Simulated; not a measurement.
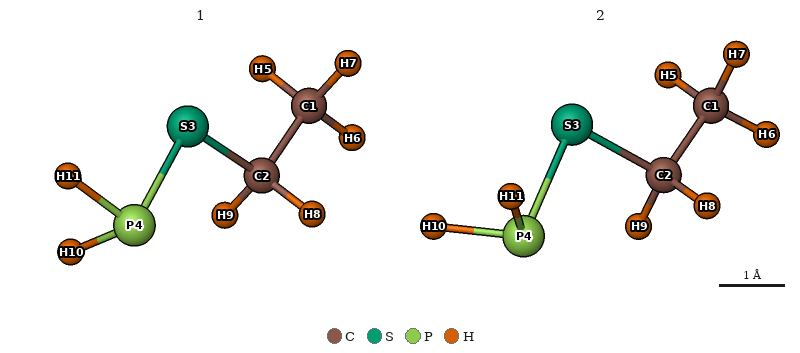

Two geometries of C2H7PS (coarse preliminary run), drawn at one scale. One is the start of a relaxation, the other its converged end. A ball-and-stick model, seen from a free direction.

Method: RKS PBE-D4/def2-SVP. (force threshold 0.03 eV/Å; at most 200 steps)

> Which one is relaxed?

Structure 2 is the relaxed one. The start comes from a force field. H11 moves most after the best rigid fit: 0.77 Å. By element the largest moves are H 0.77 Å, P 0.45 Å, S 0.39 Å, C 0.06 Å. Some distances before and after: S3–P4 2.062 → 2.146 Å, C1–H7 1.065 → 1.109 Å, C2–S3 1.808 → 1.849 Å, C1–H6 1.148 → 1.109 Å. Among the angles between lasting bonds that change: C2–S3–P4 106.8° → 99.2°, H5–C1–H6 102.1° → 107.9°, C2–C1–H7 116.3° → 111.3°. Among other motions, groups turn about S3–P4 by about 55°. Over 13 accepted moves (14 points after the start) the energy falls by 37.3 kJ/mol. Largest force component: 2.2 eV/Å at the start, 0.026 eV/Å at the end. The line search rejected the trial step at point 13 of the run, counted from 0.

Time and hardware: the run behind this (11 atoms in its input) needed 16 s of wall time on 4 threads of Arm Neoverse V1. Command: `dft run in.yaml --threads 4 --pin off --events-out ev --progress --plain --max-ram 10444MiB`. The host was shared, so the time is rough. The program was a development build.
